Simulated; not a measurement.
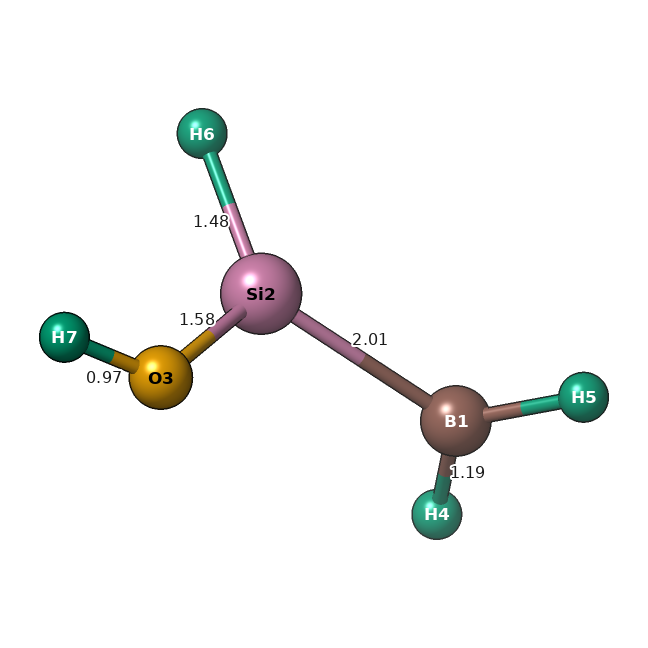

The numbers beside the sticks are distances in Å. Sticks don't show bond order. Charge +1, singlet. Computed geometry: PBE0-D4/def2-TZVP optimisation. No frequency run is at hand to confirm it as a minimum.

Question: Assign a bond order to each marked bond.

Answer: B1–Si2 single; B1–H4 single; Si2–O3 single; Si2–H6 single; O3–H7 single. This is one Lewis structure.

Question: Give the structure as SMILES.

Answer: B[SiH+]O

Timing: the PBE0-D4/def2-TZVP relaxation behind this (7 atoms in its input) took 18 s (wall time) on 2 threads of Arm Neoverse V2. The host was shared with other jobs. The program was a development build.
